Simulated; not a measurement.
**Simulated STM of Al(311)**

Aim: Tersoff-Hamann images and vacuum spectra of Al(311).

Calculated with an electronic-structure code; plane-wave DFT, PBE-D3(BJ), built-in PAW, in the first sound run; inputs show where later runs differ.

### 1. Set-up

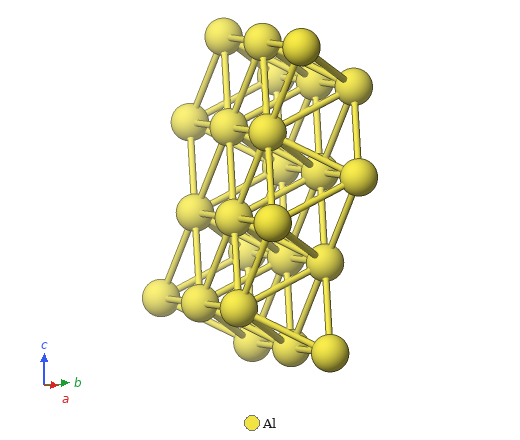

The starting structure, seen from the side, with the c axis up (aluminium yellow). 3×1×1 cells are drawn.

The cell holds 8 atoms: 8 Al. Its edges and angles: a = 2.864 Å, b = 4.960 Å, c = 25.548 Å, α = 90.0°, β = 90.0°, γ = 106.8°. Vacuum lies along c.

Coordinates:

```cif
data_structure
_symmetry_space_group_name_H-M 'P 1'
_symmetry_Int_Tables_number 1
_cell_length_a 2.8638
_cell_length_b 4.9602
_cell_length_c 25.5478
_cell_angle_alpha 90.000
_cell_angle_beta 90.000
_cell_angle_gamma 106.779
_cell_volume 347.46
loop_
_atom_site_label
_atom_site_type_symbol
_atom_site_fract_x
_atom_site_fract_y
_atom_site_fract_z
_atom_site_occupancy
Al1 Al 0.81818 0.63636 0.33271 1
Al2 Al 0.09091 0.18182 0.38051 1
Al3 Al 0.36364 0.72727 0.42830 1
Al4 Al 0.63636 0.27273 0.47610 1
Al5 Al 0.90909 0.81818 0.52390 1
Al6 Al 0.18182 0.36364 0.57170 1
Al7 Al 0.45455 0.90909 0.61949 1
Al8 Al 0.72727 0.45455 0.66729 1
```

### 2. Relaxing the slab

The structure is relaxed first, because levels and dipoles at a surface follow the positions of the outer atoms.

Contents of input.yaml:

```yaml
crystal:
  lattice:
    - [2.86378246, 0.0, 0.0]
    - [-1.43189123, 4.74904596, 0.0]
    - [0.0, 0.0, 25.5478466188]
  atoms:
    - { symbol: Al, position: [0.81818182, 0.63636364, 0.3327090587] }
    - { symbol: Al, position: [0.09090909, 0.18181818, 0.3805064705] }
    - { symbol: Al, position: [0.36363636, 0.72727273, 0.4283038823] }
    - { symbol: Al, position: [0.63636364, 0.27272727, 0.4761012941] }
    - { symbol: Al, position: [0.90909091, 0.81818182, 0.5238987059] }
    - { symbol: Al, position: [0.18181818, 0.36363636, 0.5716961177] }
    - { symbol: Al, position: [0.45454545, 0.90909091, 0.6194935295] }
    - { symbol: Al, position: [0.72727273, 0.45454545, 0.6672909413] }
kpoints:
  mp_grid: { grid: [10, 6, 1] }
hamiltonian:
  xc: pbe
  dispersion: d3bj
scf:
  occupations: { method: fermi_dirac, width: 0.1 }
  convergence: { dr2_threshold: 1.0e-08 }
efield:
  axis: 3
  dipole_correction: true
  ramp_position: 0.97
  ramp_width: 0.06
relax:
  f_tol: 0.015
  max_steps: 90
  constraints: [{ sites: [0, 1] }]
output:
  write_potential: true
  write_density: true
  volumetric_format: npy
```

Launch:

```
$ dft run input.yaml --threads 2 --pin off --max-ram 3072MiB --backend cpu --events-out ev --progress --plain --runs-dir out
```

Numbers of over 12 decimals in the logs are rounded to 6 here.

Log:

```text
Warning: crystal.symmetry: narrowed to the stabiliser of the k-point mesh — unitary ops 2 → 1; excluded 1 operation that carries a point of the 10×6×1 mesh (shift [0, 0, 0]) off the mesh (the run samples exactly the mesh kpoints.mp_grid names, as under crystal.symmetry.detect: false, and its converged state has the mesh's symmetry, not the crystal's; ε∞, the Born charges and the force constants of a linear response (`dielectric:` by the response, `phonons.method: dfpt`) are averaged over those of the crystal's operations that the state keeps within a tolerance, where `mesh_tensors`, `unaveraged_element` or `gamma_mean_max_change_ev_ang2` stands beside them; [rest of the remark cut]
Engine: dft, aarch64-unknown-linux-gnu
Pseudopotentials: kind: paw
Pseudopotential: Al, paw, valence charge 3, recommended cutoff 420 eV (normal), Al.paw
Functional definition: PBE
  parameter kappa = 0.804
  parameter beta = 0.066725
  exchange = pbe_x(kappa = kappa, mu = beta*pi^2/3)
  correlation = pbe_c(beta = beta)
Crystal: 8 atoms, lattice volume = 347.457 Å³
Basis set: ecut = 420 eV, 6815 PW (Γ), exchange–correlation on 40×72×360 points (8 copies of the dense FFT grid, shifted against one another)
Bands: 20, of which v1, the nominal top of the filled ones, is band 12 counted from 1 (11 counted from 0)
Symmetry: 1 space group operations
k-points: 32 of 60 (time reversal used)
Non-local potential: Al, projectors of the file, l = 0: 2, l = 1: 2, l = 2: 1
PAW form: soft (Blöchl's): semilocal exchange-correlation on the pseudo side does not see the compensation charge
PAW one-centre angular grid: Al, 110 points (default); XC on 64 Gauss nodes
Initial density: superposition of atomic densities (neutral atoms: chi_scale 0, normalization atom), corrected by the library's trained network
Initial wavefunctions: pseudopotential atomic-orbital guess
Functional: x = pbe(κ = 0.804, μ = 0.219515), c = pbe(β = 0.066725)
SCF iter   1: F=—  HF=-4300.362378 eV  |F-HF|=—  |Δ(HF+E_count)|=         —  Δρ=9.45e-4  dr2=1.94e-2  ethr=1.77e-3  p=0.000 e·Å  D=1.01e-14 V/Å  ΔV_dip=-0.00 eV  dr2_dipole=8.32e-9  V_vac-E_F(+/−)=4.03/4.03 eV  ⟨swp⟩=9.3  Hψ=4577  notcnv=0
efield: sawtooth ramp at fractional position 0.9700 (set: `efield.ramp_position`, or a place that a band, a saddle search or an elastic batch's reference lends), width 0.0600; the density the first Hamiltonian is built on has a dipole p = 0.000 e·Å; the dipole correction subtracts the counter field D = 1.01e-14 V/Å, which shifts the + side's vacuum level by -0.00 eV against the − side's; the planar-averaged density in the ramp window peaks in size at 1.3e-5 e/Å³
preconditioner: auto → LDOS  [metal: Δε(μ)=0.008 eV  Ē_g=6.252 eV  σ=0.100 eV  W_gap=0.02  n_scr=32 (ndim 8)  ℏωp=9.8 eV  f_vac=0.496  D(μ)=4.19/eV (n_scr^D=22)  β→1.0]
SCF iter   2: F=—  HF=-4300.362255 eV  |F-HF|=—  |Δ(HF+E_count)|=   1.24e-4  Δρ=3.27e-4  dr2=9.85e-4  ethr=8.09e-5  p=-0.000 e·Å  D=-1.30e-5 V/Å  ΔV_dip=0.00 eV  dr2_dipole=5.35e-9  V_vac-E_F(+/−)=4.23/4.23 eV  ⟨swp⟩=2.4  Hψ=1201  notcnv=0  defer=3
SCF iter   3: F=—  HF=-4300.362302 eV  |F-HF|=—  |Δ(HF+E_count)|=   4.76e-5  Δρ=7.81e-5  dr2=5.94e-5  ethr=4.10e-6  p=0.000 e·Å  D=1.96e-6 V/Å  ΔV_dip=-0.00 eV  dr2_dipole=1.56e-9  V_vac-E_F(+/−)=4.23/4.23 eV  ⟨swp⟩=2.5  Hψ=1086  notcnv=0  defer=3
SCF iter   4: F=—  HF=-4300.362308 eV  |F-HF|=—  |Δ(HF+E_count)|=   5.83e-6  Δρ=2.28e-5  dr2=3.59e-6  ethr=2.47e-7  p=-0.000 e·Å  D=-9.64e-7 V/Å  ΔV_dip=0.00 eV  dr2_dipole=3.57e-13  V_vac-E_F(+/−)=4.23/4.23 eV  ⟨swp⟩=2.4  Hψ=1123  notcnv=0  defer=3
SCF iter   5: F=—  HF=-4300.362310 eV  |F-HF|=—  |Δ(HF+E_count)|=   2.28e-6  Δρ=7.10e-6  dr2=4.65e-7  ethr=1.50e-8  p=-0.000 e·Å  D=-1.28e-8 V/Å  ΔV_dip=0.00 eV  dr2_dipole=3.21e-11  V_vac-E_F(+/−)=4.24/4.24 eV  ⟨swp⟩=2.4  Hψ=1140  notcnv=0  defer=3
SCF iter   6: F=—  HF=-4300.362310 eV  |F-HF|=—  |Δ(HF+E_count)|=   1.83e-7  Δρ=1.55e-6  dr2=2.71e-8  ethr=1.94e-9  p=-0.000 e·Å  D=-5.04e-8 V/Å  ΔV_dip=0.00 eV  dr2_dipole=2.16e-13  V_vac-E_F(+/−)=4.24/4.24 eV  ⟨swp⟩=2.5  Hψ=1003  notcnv=0  defer=3
SCF iter   7: F=-4300.362310 eV  HF=-4300.362310 eV  |F-HF|=6.15e-9  |Δ(HF+E_count)|=   2.80e-8  Δρ=4.26e-7  dr2=8.96e-10  ethr=4.17e-11  p=0.000 e·Å  D=1.98e-9 V/Å  ΔV_dip=-0.00 eV  dr2_dipole=5.94e-14  V_vac-E_F(+/−)=4.24/4.24 eV  ⟨swp⟩=10.0  Hψ=4296  notcnv=0
SCF 1 converged in 7 iterations: F = -4300.362310 eV  dr2 = 8.96e-10
  greatest PAW one-centre occupation: 0.485 electrons in one spin orbital (limit 2), on the Al atom at site 7 (counted from 0), in its partial waves of l = 0
relax step   1: F+E_penalty+E_count = -4300.36231049 eV  Δ(F+E_penalty+E_count) = +0.000e0 eV  max|allowed force component| = 1.854e-1 eV/Å  Δτ_max = 0.0000 Å  (7 SCF iters, accepted)
Initial density: handed on by an earlier stage of this run
Initial wavefunctions: those handed on with the density
iter 1 solved again at ethr=1.78e-4 eV; its pass at ethr=3.10e-3 eV (dr2=4.27e-2 eV) is discarded
SCF iter   1: F=—  HF=-4300.400801 eV  |F-HF|=—  |Δ(HF+E_count)|=         —  Δρ=2.01e-3  dr2=5.35e-2  ethr=1.78e-4  p=0.000 e·Å  D=4.70e-9 V/Å  ΔV_dip=-0.00 eV  dr2_dipole=2.91e-4  V_vac-E_F(+/−)=4.26/4.26 eV  ⟨swp⟩=2.2  Hψ=3498  notcnv=0  defer=4
efield: sawtooth ramp at fractional position 0.9700 (set: `efield.ramp_position`, or a place that a band, a saddle search or an elastic batch's reference lends), width 0.0600; the density the first Hamiltonian is built on has a dipole p = 0.000 e·Å; the dipole correction subtracts the counter field D = 4.70e-9 V/Å, which shifts the + side's vacuum level by -0.00 eV against the − side's; the planar-averaged density in the ramp window peaks in size at 1.0e-7 e/Å³
eigensolver tolerance schedule calibrated: the retry pair's looser diagonalisation under-reported the residual by θ = 0.20 (0.16/decade); ethr = c·dr2/N_el runs at the constant in force after the calibration composes with the one it found (an armed cap, an earlier calibration), c = 3.8e-2
preconditioner: auto → LDOS  [metal: Δε(μ)=0.039 eV  Ē_g=6.298 eV  σ=0.100 eV  W_gap=0.10  n_scr=32 (ndim 8)  ℏωp=9.8 eV  f_vac=0.499  D(μ)=4.22/eV (n_scr^D=22)  β→1.0]
SCF iter   2: F=—  HF=-4300.395405 eV  |F-HF|=—  |Δ(HF+E_count)|=   5.40e-3  Δρ=4.64e-4  dr2=2.07e-3  ethr=8.37e-5  p=0.000 e·Å  D=8.32e-6 V/Å  ΔV_dip=-0.00 eV  dr2_dipole=1.93e-4  V_vac-E_F(+/−)=4.23/4.23 eV  ⟨swp⟩=2.7  Hψ=1034  notcnv=0  defer=4
[...]
efield: sawtooth ramp at fractional position 0.9700 (set: `efield.ramp_position`, or a place that a band, a saddle search or an elastic batch's reference lends), width 0.0600; the density the first Hamiltonian is built on has a dipole p = -0.001 e·Å; the dipole correction subtracts the counter field D = -3.34e-4 V/Å, which shifts the + side's vacuum level by +0.01 eV against the − side's; the planar-averaged density in the ramp window peaks in size at 1.0e-7 e/Å³
preconditioner: auto → LDOS  [metal: Δε(μ)=0.018 eV  Ē_g=6.288 eV  σ=0.100 eV  W_gap=0.04  n_scr=32 (ndim 8)  ℏωp=9.8 eV  f_vac=0.499  D(μ)=4.22/eV (n_scr^D=22)  β→1.0]
SCF iter   2: F=—  HF=-4300.399191 eV  |F-HF|=—  |Δ(HF+E_count)|=   2.43e-3  Δρ=3.03e-4  dr2=2.64e-3  ethr=4.59e-5  p=-0.000 e·Å  D=-7.64e-5 V/Å  ΔV_dip=0.00 eV  dr2_dipole=9.45e-4  V_vac-E_F(+/−)=4.23/4.23 eV  ⟨swp⟩=2.2  Hψ=1264  notcnv=0  defer=6
SCF iter   3: F=—  HF=-4300.399226 eV  |F-HF|=—  |Δ(HF+E_count)|=   3.51e-5  Δρ=7.15e-5  dr2=2.74e-4  ethr=1.10e-5  p=-0.000 e·Å  D=-1.85e-4 V/Å  ΔV_dip=0.00 eV  dr2_dipole=1.15e-4  V_vac-E_F(+/−)=4.23/4.23 eV  ⟨swp⟩=1.2  Hψ=642  notcnv=0  defer=6
SCF iter   4: F=—  HF=-4300.399246 eV  |F-HF|=—  |Δ(HF+E_count)|=   2.01e-5  Δρ=2.38e-5  dr2=3.96e-6  ethr=1.14e-6  p=-0.000 e·Å  D=-1.64e-4 V/Å  ΔV_dip=0.00 eV  dr2_dipole=2.09e-7  V_vac-E_F(+/−)=4.23/4.22 eV  ⟨swp⟩=1.9  Hψ=849  notcnv=0  defer=6
SCF iter   5: F=—  HF=-4300.399220 eV  |F-HF|=—  |Δ(HF+E_count)|=   2.58e-5  Δρ=7.37e-6  dr2=5.86e-7  ethr=1.65e-8  p=-0.000 e·Å  D=-1.68e-4 V/Å  ΔV_dip=0.00 eV  dr2_dipole=5.05e-9  V_vac-E_F(+/−)=4.23/4.22 eV  ⟨swp⟩=2.3  Hψ=1162  notcnv=0  defer=6
SCF iter   6: F=—  HF=-4300.399220 eV  |F-HF|=—  |Δ(HF+E_count)|=   6.40e-8  Δρ=2.42e-6  dr2=4.67e-8  ethr=2.44e-9  p=-0.000 e·Å  D=-1.62e-4 V/Å  ΔV_dip=0.00 eV  dr2_dipole=4.38e-10  V_vac-E_F(+/−)=4.23/4.22 eV  ⟨swp⟩=2.2  Hψ=1027  notcnv=0  defer=6
SCF iter   7: F=-4300.399220 eV  HF=-4300.399220 eV  |F-HF|=7.18e-9  |Δ(HF+E_count)|=   4.94e-8  Δρ=7.08e-7  dr2=3.17e-9  ethr=4.17e-11  p=-0.000 e·Å  D=-1.59e-4 V/Å  ΔV_dip=0.00 eV  dr2_dipole=2.93e-11  V_vac-E_F(+/−)=4.23/4.22 eV  ⟨swp⟩=9.9  Hψ=4241  notcnv=0
SCF 3 converged in 7 iterations: F = -4300.399220 eV  dr2 = 3.17e-9
relax step   3: F+E_penalty+E_count = -4300.39922024 eV  Δ(F+E_penalty+E_count) = -3.763e-3 eV  max|allowed force component| = 2.533e-2 eV/Å  Δτ_max = 0.0865 Å  (7 SCF iters, accepted)
SCF iter   1: F=—  HF=-4300.399532 eV  |F-HF|=—  |Δ(HF+E_count)|=         —  Δρ=1.42e-4  dr2=2.98e-4  ethr=3.52e-6  p=-0.000 e·Å  D=-1.59e-4 V/Å  ΔV_dip=0.00 eV  dr2_dipole=7.87e-6  V_vac-E_F(+/−)=4.23/4.22 eV  ⟨swp⟩=2.1  Hψ=1793  notcnv=0  defer=6
efield: sawtooth ramp at fractional position 0.9700 (set: `efield.ramp_position`, or a place that a band, a saddle search or an elastic batch's reference lends), width 0.0600; the density the first Hamiltonian is built on has a dipole p = -0.000 e·Å; the dipole correction subtracts the counter field D = -1.59e-4 V/Å, which shifts the + side's vacuum level by +0.00 eV against the − side's; the planar-averaged density in the ramp window peaks in size at 1.4e-7 e/Å³
preconditioner: auto → LDOS  [metal: Δε(μ)=0.037 eV  Ē_g=6.290 eV  σ=0.100 eV  W_gap=0.09  n_scr=32 (ndim 8)  ℏωp=9.8 eV  f_vac=0.498  D(μ)=4.23/eV (n_scr^D=22)  β→1.0]
SCF iter   2: F=—  HF=-4300.399461 eV  |F-HF|=—  |Δ(HF+E_count)|=   7.07e-5  Δρ=7.83e-5  dr2=5.78e-5  ethr=1.24e-6  p=-0.000 e·Å  D=-2.00e-4 V/Å  ΔV_dip=0.01 eV  dr2_dipole=4.09e-6  V_vac-E_F(+/−)=4.23/4.22 eV  ⟨swp⟩=2.6  Hψ=1305  notcnv=0  defer=6
SCF iter   3: F=—  HF=-4300.399424 eV  |F-HF|=—  |Δ(HF+E_count)|=   3.78e-5  Δρ=1.41e-5  dr2=3.60e-6  ethr=2.41e-7  p=-0.000 e·Å  D=-1.99e-4 V/Å  ΔV_dip=0.01 eV  dr2_dipole=6.34e-7  V_vac-E_F(+/−)=4.23/4.22 eV  ⟨swp⟩=2.4  Hψ=963  notcnv=0  defer=6
SCF iter   4: F=—  HF=-4300.399426 eV  |F-HF|=—  |Δ(HF+E_count)|=   2.48e-6  Δρ=2.75e-6  dr2=1.16e-7  ethr=1.50e-8  p=-0.000 e·Å  D=-2.11e-4 V/Å  ΔV_dip=0.01 eV  dr2_dipole=1.12e-8  V_vac-E_F(+/−)=4.23/4.22 eV  ⟨swp⟩=2.3  Hψ=1030  notcnv=0  defer=6
SCF iter   5: F=-4300.399426 eV  HF=-4300.399426 eV  |F-HF|=1.06e-8  |Δ(HF+E_count)|=   6.39e-8  Δρ=6.23e-7  dr2=1.96e-9  ethr=4.17e-11  p=-0.000 e·Å  D=-2.12e-4 V/Å  ΔV_dip=0.01 eV  dr2_dipole=5.23e-11  V_vac-E_F(+/−)=4.23/4.22 eV  ⟨swp⟩=10.0  Hψ=4453  notcnv=0
SCF 4 converged in 5 iterations: F = -4300.399426 eV  dr2 = 1.96e-9
relax step   4: F+E_penalty+E_count = -4300.39942621 eV  Δ(F+E_penalty+E_count) = -2.060e-4 eV  max|allowed force component| = 7.031e-3 eV/Å  Δτ_max = 0.0066 Å  (5 SCF iters, accepted)
NSCF: frozen V_eff on 32 k-points
the band table was solved once a step of the walk had ended and its energy, with any forces and stress, was formed, with the checks that follow a solve (5033 applications of the Hamiltonian). They found nothing against the state; the energy, forces and stress were not computed again (output.eigenvalues in the input reference)
SCF converged after 5 iterations
Free energy (F): -4300.399426 eV
Harris-Foulkes:  -4300.399426 eV  (|F-HF|=1.06e-8)
Internal energy: -4300.263233 eV  (E = F + TS)
E sigma→0 (E₀):  -4300.331329 eV
Entropy (-TS):   -0.136193 eV (-17.024 meV/atom)
Fermi energy:    0.451481 eV
Dipole field:    D = -0.000220 V/Å  (p = -0.000422 e·Å, saw-weighted, corrected)
Work function:   Φ+ = 4.2280 eV   Φ− = 4.2223 eV
Levels:          The Fermi level and band energies are counted from a zero that moves with the ramp; work functions are not
--- Per-component energies (eV) ---
  E_band       = -88.432617
  E_kinetic    = 173.968042
  E_local      = -6127.550652  (includes V_loc(G=0)·N_el)
  E_nonlocal   = 83.898113
  E_hartree    = 3017.741880
  E_xc         = -313.004768
  E_vxc        = -225.074670  (∫ρ·V_xc dr)
  E_paw        = -3738.492756  (= ΣΔE_a)
  E_vpaw       = -29.156613  (= ΣTr[D̂ρ^β])
  E_aug_tail   = -0.000017  (compensation charges beyond the density's cutoff)
  E_efield     = 0.000000  (sawtooth field / dipole correction)
  E_vefield    = -0.000111  (∫n·V_field dr)
  E_ewald      = 2605.211410
  E_disp       = -2.034485  (pairwise vdW)
  E_smearing   = -0.136193  (= −TS)
  E_closure    = -0.000000  (closes the sum)
  Σ components = -4300.399426   (vs F -4300.399426, Δ=0.00e0)
--- Forces (eV/Å), atoms counted from 1 ---
  atom   1  Al     0.00102343     0.02793134     0.25177271
  atom   2  Al    -0.00046209    -0.02598037    -0.24883387
  atom   3  Al     0.00014467     0.00151400    -0.00068228
  atom   4  Al     0.00004038    -0.00372619    -0.00254068
  atom   5  Al    -0.00020705     0.00552502    -0.00179500
  atom   6  Al    -0.00026494    -0.00703077     0.00484642
  atom   7  Al     0.00001487     0.00610846    -0.00333943
  atom   8  Al    -0.00028918    -0.00434050     0.00057347
  max |Σ_I F_I| component: 1.35e-6 eV/Å
--- Band table (eV; the first three rows and the last of 32) ---
  k-point 0: bands = [... 8 lower, -2.8082, -1.3432, -1.2016, -1.1304, 0.3096, 0.8393, 1.5034, 3.1061, ... 4 higher]
  k-point 1: bands = [... 8 lower, -1.6956, -1.4054, -0.9381, -0.5481, 0.8809, 0.9917, 1.7959, 3.0953, ... 4 higher]
  k-point 2: bands = [... 8 lower, -2.6199, -0.9946, 0.1010, 0.8474, 1.7785, 1.9248, 2.6601, 3.3294, ... 4 higher]
  k-point 31: bands = [... 8 lower, -1.7521, -1.1210, -0.9157, -0.8532, 0.1951, 0.4105, 1.2753, 1.3730, ... 4 higher]
--- Relaxed structure (4 steps of the walk, 4 accepted, 0 SCFs on fresh bases) ---
  F+E_penalty+E_count = -4300.39942621 eV   max|allowed force component| = 7.031e-3 eV/Å
  atoms:
    - { symbol: Al, position: [0.81818182, 0.63636364, 0.3327090587] }
    - { symbol: Al, position: [0.090909, 0.181818, 0.3805064705] }
    - { symbol: Al, position: [0.360124, 0.722447, 0.429945] }
    - { symbol: Al, position: [0.629981, 0.261332, 0.474502] }
    - { symbol: Al, position: [0.896736, 0.801035, 0.524904] }
    - { symbol: Al, position: [0.166314, 0.340058, 0.567657] }
    - { symbol: Al, position: [0.434935, 0.879252, 0.621413] }
    - { symbol: Al, position: [0.704596, 0.419122, 0.661778] }
```

Wall time 32 s (2 threads of Arm Neoverse V2, shared host); peak memory 0.56 GiB.

Relaxation path:

| step | energy less that of the first step (eV) | largest force component (eV/Å) |
| --- | --- | --- |
| 1 | 0.0000 | 0.1854 |
| 2 | -0.0331 | 0.0690 |
| 3 | -0.0369 | 0.0253 |
| 4 | -0.0371 | 0.0070 |

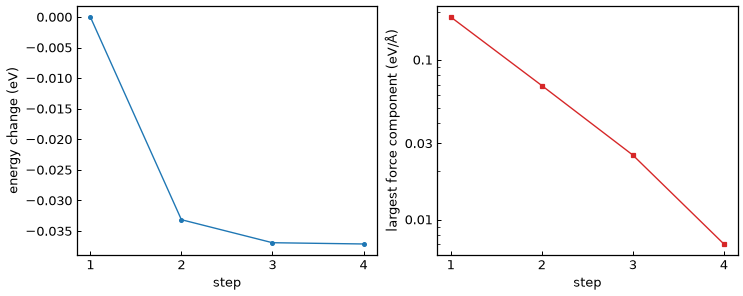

Energy and largest force along the relaxation.

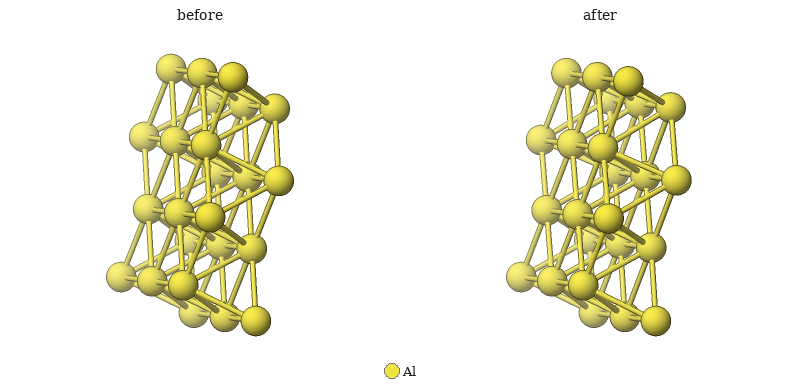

The structure before and after the relaxation, drawn at the same scale.

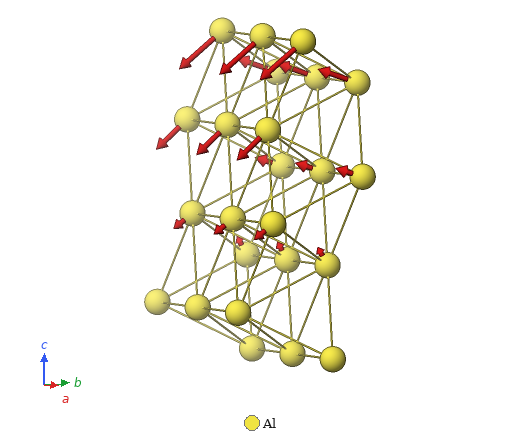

Displacements in the relaxation, exaggerated; the longest in the cell stands for 0.22 Å. 3×1×1 cells are drawn.

The atoms that moved most (Å):

| atom | dx | dy | dz | length |
| --- | --- | --- | --- | --- |
| Al8 | -0.014 | -0.168 | -0.141 | 0.220 |
| Al6 | -0.011 | -0.112 | -0.103 | 0.153 |
| Al7 | -0.013 | -0.142 | 0.049 | 0.151 |
| Al5 | -0.011 | -0.081 | 0.026 | 0.086 |
| Al4 | -0.002 | -0.054 | -0.041 | 0.068 |
| Al3 | -0.003 | -0.023 | 0.042 | 0.048 |

Numbers from this step:

```yaml
energy_at_zero_smearing: -4300.3313 eV
work_function_upper_face: 4.228 eV
dipole_along_the_normal: -4.22e-4 e·Å
```

The relaxation took 4 steps and lowered the energy by 0.037 eV; the largest force on the free atoms ends at 0.0070 eV/Å.

The work function of the upper face is 4.23 eV.

(Continued in part 2 of 3.)

[Logs are printed without paths, hosts, clocks, repeated set-up lines and the standing remarks that a program may print on its own settings, such as how far it seeks lower states.]

[Hosts, paths, dates, database ids (printed as entryN), source tags and the programs' standing remarks are cut or masked in the printed files.]
